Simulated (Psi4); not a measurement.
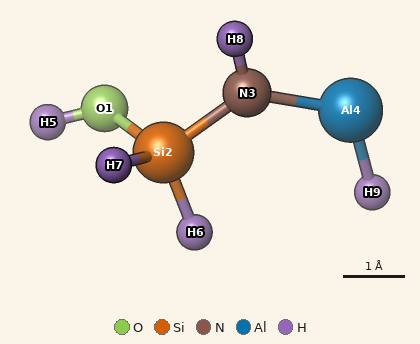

Figure 1. The structure (ball-and-stick view, seen at a tilt; atoms are numbered from 1 in the order of the input). Sticks mark near contacts.

**Single-point calculation, with input and output: AlSiNH$_{5}$O**

AlSiNH$_{5}$O, multiplicity 2, computed with PBE0/def2-SVP, UKS, dispersion D4 (Psi4 1.11).

## Input (calc.in)
```
memory 1.6 GB

molecule {
  0 2
  O
  Si 1 1.649713
  N 2 1.710599 1 109.55935
  Al 3 1.784819 2 128.78127 1 -108.97112
  H 1 0.958065 2 117.09347 3 -154.70439
  H 2 1.485803 1 111.28787 5 87.74533
  H 2 1.491382 6 109.68107 3 -121.50782
  H 3 1.012732 2 114.66012 6 -172.29269
  H 4 1.579797 3 118.34447 8 -178.30513
  symmetry c1
}

set {
  basis     def2-SVP
  reference uks
}

energy_value, wavefunction = energy('pbe0-d4', return_wfn=True)
```

Run as:
```bash
psi4 calc.in calc.out -n 1
```

## What the program printed
```
Psi4 1.11 release

   => Loading Basis Set <=

    Name: DEF2-SVP
    Role: ORBITAL
    Keyword: BASIS

   => PBE0-D4(BJ,EEQ)ATM: Empirical Dispersion <=

        a1 =       0.400856
        a2 =       5.029288
       alp =      16.000000
        s6 =       1.000000
        s8 =       1.200655
        s9 =       1.000000
        ga =       3.000000
        gc =       2.000000
        wf =       6.000000

         ---------------------------------------------------------
                                   SCF
                              UKS Reference
                        1 Threads,   1525 MiB Core
         ---------------------------------------------------------

  ==> Geometry <==

    Molecular point group: c1
    Full point group: C1

    Geometry (in Angstrom), charge = 0, multiplicity = 2:

       Center              X                  Y                   Z               Mass
    ------------   -----------------  -----------------  -----------------  -----------------
         O            0.411128366882     1.023777256298    -1.867902378578    15.994914619570
         SI           0.411128366882     1.023777256298    -0.218189378578    27.976926534650
         N            0.411128366882    -0.588111988700     0.354490288129    14.003074004430
         AL          -0.904640185417    -1.490095290183     1.154963962515    26.981538530000
         H            0.775576251679     1.794925637338    -2.304246804362     1.007825032230
         H           -0.816309135961     1.664110436756     0.321237307291     1.007825032230
         H            1.613442603283     1.780184802114     0.236242543172     1.007825032230
         H            1.259702897116    -1.105583437862     0.160143511039     1.007825032230
         H           -2.263413225377    -0.737146792254     1.442301649833     1.007825032230

  Running in c1 symmetry.

  Rotational constants: A =      0.46125  B =      0.06881  C =      0.06682 [cm^-1]
  Rotational constants: A =  13827.92639  B =   2062.85889  C =   2003.06550 [MHz]
  Nuclear repulsion =  199.044132392258177

  Charge       = 0
  Multiplicity = 2
  Electrons    = 47
  Nalpha       = 24
  Nbeta        = 23

  ==> Algorithm <==

  SCF Algorithm Type is DF.
  DIIS enabled.
  MOM disabled.
  Fractional occupation disabled.
  Guess Type is SAD.
  Energy threshold   = 1.00e-06
  Density threshold  = 1.00e-06
  Integral threshold = 1.00e-12

  ==> Primary Basis <==

  Basis Set: DEF2-SVP
    Blend: DEF2-SVP
    Number of shells: 43
    Number of basis functions: 89
    Number of Cartesian functions: 93
    Spherical Harmonics?: true
    Max angular momentum: 2

  ==> DFT Potential <==

   => LibXC <=

    Version 7.1.2

   => Composite Functional: PBE0-D4BJEEQATM <=

    PBE0-d4bjeeqatm Hyb-GGA Exchange-Correlation Functional

    Deriv               =              1
    GGA                 =           TRUE
    Meta                =          FALSE

    Exchange Hybrid     =           TRUE
    MP2 Hybrid          =          FALSE

   => Exchange Functionals <=

    0.7500   Perdew, Burke & Ernzerhof

   => Exact (HF) Exchange <=

    0.2500               HF

   => Correlation Functionals <=

    1.0000   Perdew, Burke & Ernzerhof

   => LibXC Density Thresholds  <==

    XC_HYB_GGA_XC_PBEH:  1.00E-15

   => Molecular Quadrature <=

    Radial Scheme          =       TREUTLER
    Pruning Scheme         =           NONE
    Nuclear Scheme         =       TREUTLER

    Blocking Scheme        =         OCTREE
    BS radius alpha        =              1
    Pruning alpha          =              1
    Radial Points          =             75
    Spherical Points       =            302
    Total Points           =         194653
    Total Blocks           =           1511
    Max Points             =            256
    Max Functions          =             88
    Weights Tolerance      =       1.00E-15

   => Loading Basis Set <=

    Name: (DEF2-SVP AUX)
    Role: JKFIT
    Keyword: DF_BASIS_SCF

  ==> Integral Setup <==

  DFHelper Memory: AOs need 0.032 GiB; user supplied 0.726 GiB.
  SCF_SUBTYPE=INCORE selected. In-core MEM_DF algorithm will be used.
  Using in-core AOs.

  ==> MemDFJK: Density-Fitted J/K Matrices <==

    J tasked:                   Yes
    K tasked:                   Yes
    wK tasked:                   No
    Memory [MiB]:               743
    Algorithm:                 Core
    Schwarz Cutoff:           1E-12
    Mask sparsity (%):       3.9641
    Fitting Condition:        1E-10

   => Auxiliary Basis Set <=

  Basis Set: (DEF2-SVP AUX)
    Blend: DEF2-UNIVERSAL-JKFIT
    Number of shells: 156
    Number of basis functions: 500
    Number of Cartesian functions: 596
    Spherical Harmonics?: true
    Max angular momentum: 4

  Cached 100.0% of DFT collocation blocks in 0.392 [GiB].

  Minimum eigenvalue in the overlap matrix is 1.2393438980E-02.
  Reciprocal condition number of the overlap matrix is 2.4775228106E-03.
    Using symmetric orthogonalization.

  ==> Pre-Iterations <==

  SCF Guess: Superposition of Atomic Densities via on-the-fly atomic UHF (no occupation information).

   -------------------------
    Irrep   Nso     Nmo
   -------------------------
     A         89      89
   -------------------------
    Total      89      89
   -------------------------

  ==> Iterations <==

                           Total Energy        Delta E     RMS |[F,P]|

   @DF-UKS iter SAD:  -663.67132856963019   -6.63671e+02   0.00000e+00
   @DF-UKS iter   1:  -663.91883093848219   -2.47502e-01   1.05992e-02 DIIS/ADIIS
   @DF-UKS iter   2:  -662.86342533856828    1.05541e+00   1.81743e-02 DIIS/ADIIS
   @DF-UKS iter   3:  -664.29066878018102   -1.42724e+00   1.69847e-03 DIIS/ADIIS
   @DF-UKS iter   4:  -664.29728064984329   -6.61187e-03   1.48007e-03 DIIS/ADIIS
   @DF-UKS iter   5:  -664.30423556275446   -6.95491e-03   2.25939e-04 DIIS/ADIIS
   @DF-UKS iter   6:  -664.30443256083856   -1.96998e-04   3.62618e-05 DIIS
   @DF-UKS iter   7:  -664.30443927231920   -6.71148e-06   6.88858e-06 DIIS
   @DF-UKS iter   8:  -664.30443983497253   -5.62653e-07   2.93042e-06 DIIS
   @DF-UKS iter   9:  -664.30443992504013   -9.00676e-08   1.05601e-06 DIIS
   @DF-UKS iter  10:  -664.30443994007101   -1.50309e-08   2.51644e-07 DIIS
  Energy and wave function converged.

  ==> Post-Iterations <==

   Electrons on quadrature grid:
      Nalpha   =   23.9999690000 ; deviation = -3.100e-05
      Nbeta    =   22.9999755036 ; deviation = -2.450e-05
      Ntotal   =   46.9999445035 ; deviation = -5.550e-05

   @Spin Contamination Metric:   2.041020079E-03
   @S^2 Expected:                7.500000000E-01
   @S^2 Observed:                7.520410201E-01
   @S   Expected:                5.000000000E-01
   @S   Observed:                5.000000000E-01

    Orbital Energies [Eh]
    ---------------------

    Alpha Occupied:

       1A    -66.262660     2A    -56.147471     3A    -19.201283
       4A    -14.367176     5A     -5.348821     6A     -4.183590
       7A     -3.687363     8A     -3.686348     9A     -3.685361
      10A     -2.718116    11A     -2.716123    12A     -2.711657
      13A     -1.009642    14A     -0.841942    15A     -0.571467
      16A     -0.496151    17A     -0.466361    18A     -0.419581
      19A     -0.378858    20A     -0.358428    21A     -0.340748
      22A     -0.312194    23A     -0.290093    24A     -0.201576

    Alpha Virtual:

      25A     -0.041282    26A      0.030497    27A      0.055278
      28A      0.080406    29A      0.110663    30A      0.112172
      31A      0.123482    32A      0.130260    33A      0.140551
      34A      0.163529    35A      0.274101    36A      0.303847
      37A      0.327050    38A      0.339079    39A      0.389506
      40A      0.395059    41A      0.414336    42A      0.427926
      43A      0.465713    44A      0.493029    45A      0.515138
      46A      0.525227    47A      0.538358    48A      0.567900
      49A      0.592542    50A      0.683459    51A      0.709979
      52A      0.764388    53A      0.839068    54A      0.863172
      55A      0.910540    56A      0.914608    57A      0.926875
      58A      0.957635    59A      1.034133    60A      1.074360
      61A      1.095363    62A      1.164468    63A      1.197713
      64A      1.277912    65A      1.441936    66A      1.479009
      67A      1.554068    68A      1.570502    69A      1.596340
      70A      1.637519    71A      1.677759    72A      1.707567
      73A      1.758400    74A      1.974988    75A      2.051802
      76A      2.082714    77A      2.134399    78A      2.203712
      79A      2.261931    80A      2.322932    81A      2.551238
      82A      2.636897    83A      2.707096    84A      2.750001
      85A      2.916065    86A      2.984462    87A      3.175569
      88A      3.245185    89A      3.718432

    Beta Occupied:

       1A    -66.262559     2A    -56.144775     3A    -19.201259
       4A    -14.366121     5A     -5.348668     6A     -4.179115
       7A     -3.687233     8A     -3.686126     9A     -3.685271
      10A     -2.715214    11A     -2.709361    12A     -2.708142
      13A     -1.009577    14A     -0.839771    15A     -0.570411
      16A     -0.495148    17A     -0.461873    18A     -0.412671
      19A     -0.377016    20A     -0.351880    21A     -0.330218
      22A     -0.311771    23A     -0.289555

    Beta Virtual:

      24A     -0.074726    25A     -0.017529    26A      0.040930
      27A      0.055483    28A      0.100677    29A      0.115131
      30A      0.120823    31A      0.128274    32A      0.135950
      33A      0.150211    34A      0.167155    35A      0.275969
      36A      0.330434    37A      0.339004    38A      0.353336
      39A      0.400415    40A      0.405031    41A      0.436122
      42A      0.445984    43A      0.472694    44A      0.502765
      45A      0.525368    46A      0.538650    47A      0.545999
      48A      0.571147    49A      0.604608    50A      0.685596
      51A      0.716619    52A      0.777472    53A      0.844643
      54A      0.863951    55A      0.911981    56A      0.922480
      57A      0.931284    58A      0.958625    59A      1.037578
      60A      1.077196    61A      1.095676    62A      1.169076
      63A      1.198699    64A      1.278680    65A      1.442120
      66A      1.479487    67A      1.568505    68A      1.578334
      69A      1.598421    70A      1.646111    71A      1.680670
      72A      1.709471    73A      1.758733    74A      1.978383
      75A      2.059317    76A      2.090663    77A      2.135660
      78A      2.204056    79A      2.262179    80A      2.324981
      81A      2.551477    82A      2.639737    83A      2.710131
      84A      2.750092    85A      2.916124    86A      2.984531
      87A      3.175744    88A      3.246462    89A      3.718503

    Final Occupation by Irrep:
              A
    DOCC [    23 ]
    SOCC [     1 ]
    NA   [    24 ]
    NB   [    23 ]

  @DF-UKS Final Energy:  -664.30443994007101

   => Energetics <=

    Nuclear Repulsion Energy =            199.0441323922581773
    One-Electron Energy =               -1315.7207203714472143
    Two-Electron Energy =                 495.2266646530125627
    DFT Exchange-Correlation Energy =     -42.8483043921482292
    Empirical Dispersion Energy =          -0.0062122217463560
    VV10 Nonlocal Energy =                  0.0000000000000000
    Total Energy =                       -664.3044399400710063

  UHF NO Occupations:
  HONO-2 :   22  A 1.9996527
  HONO-1 :   23  A 1.9993757
  HONO-0 :   24  A 1.0000000
  LUNO+0 :   25  A 0.0006243
  LUNO+1 :   26  A 0.0003473
  LUNO+2 :   27  A 0.0000397
  LUNO+3 :   28  A 0.0000042

Computation Completed

Properties will be evaluated at   0.000000,   0.000000,   0.000000 [a0]

Properties computed using the SCF density matrix

 Multipole Moments:

 ------------------------------------------------------------------------------------
     Multipole            Electronic (a.u.)      Nuclear  (a.u.)        Total (a.u.)
 ------------------------------------------------------------------------------------

 L = 1.  Multiply by 2.5417464519 to convert [e a0] to [Debye]
 Dipole X            :         -0.8047985            1.3821450            0.5773464
 Dipole Y            :         -4.4733694            4.5949968            0.1216274
 Dipole Z            :          1.1078570           -1.2211951           -0.1133380
 Magnitude           :                                                    0.6008058

 ------------------------------------------------------------------------------------

	total time  =         16 seconds =       0.27 minutes

    Psi4 run time: 0:00:16.74
```

## Key numbers

| quantity | value |
| --- | --- |
| outcome | converged |
| total energy | −664.304440 hartree |
| dispersion energy | −0.006212 hartree |
| basis functions | 89 |
| ⟨S²⟩ | 0.752 |
| dipole moment | 1.53 D |
| hardware | 1 thread of Intel Xeon @ 2.50GHz (Skylake/Cascade Lake), 176 GiB of memory available, shared host |
| wall time | 19 s |
| peak memory | 0.65 GiB |
